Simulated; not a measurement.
Run report: C₂H₇FInN, single-point calculation

- system: C₂H₇FInN, SMILES C[N](C)[InH][F]
- method: RKS B3LYP-d3bj/def2-TZVPPP

The geometry comes from this level: PBE0-D4/def2-TZVP.

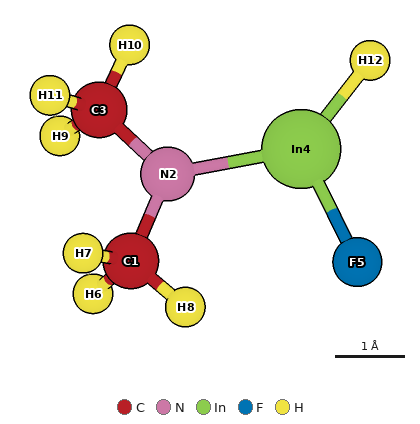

*The structure (ball-and-stick view, seen at a tilt; atoms are numbered from 1 in the order of the input). Sticks mark near contacts.*

Bond lengths as drawn: C–H 1.09 to 1.10 Å, C–N 1.44 Å, F–In 1.96 Å, H–In 1.69 Å and In–N 1.99 Å.

### The input
```yaml
crystal:
  periodic: [false, false, false]
  atoms:
    - {symbol: C, position_ang: [-1.029889, -0.888525, 0.224401]}
    - {symbol: N, position_ang: [0.075817, 0.011919, 0.014543]}
    - {symbol: C, position_ang: [1.301244, -0.432517, 0.622494]}
    - {symbol: In, position_ang: [-0.131601, 1.696083, -1.026095]}
    - {symbol: F, position_ang: [-2.014043, 1.731353, -1.581500]}
    - {symbol: H, position_ang: [-1.241524, -1.020607, 1.296133]}
    - {symbol: H, position_ang: [-0.818915, -1.885800, -0.190053]}
    - {symbol: H, position_ang: [-1.933735, -0.507958, -0.254188]}
    - {symbol: H, position_ang: [1.196056, -0.544952, 1.712415]}
    - {symbol: H, position_ang: [2.115687, 0.273971, 0.442724]}
    - {symbol: H, position_ang: [1.618732, -1.409822, 0.227926]}
    - {symbol: H, position_ang: [0.862161, 2.976855, -1.488802]}
basis:
  gaussian: {orbitals: def2-TZVPPP}
hamiltonian: {xc: {name: B3LYP}, dispersion: d3bj}
output: {forces: true}
```

Run as:
```bash
dft run in.yaml --threads 4 --pin off --events-out ev --progress --plain --max-ram 10444MiB
```

### Log
```
Error: [file] can't be read: No such file or directory (os error 2)
```

### What the run reported

- outcome: refused by the program
- hardware: 4 threads of Intel Xeon, 15 GiB of memory available, shared host

### Diagnosis

This input holds a deliberate fault: basis. The program refused the input: “[file] can't be read: No such file or directory (os error 2)”

Cost: the run behind this (12 atoms in its input) lasted 0.05 s of wall time on 4 threads of Intel Xeon Platinum 8488C. The machine was shared, and the program was a development build.
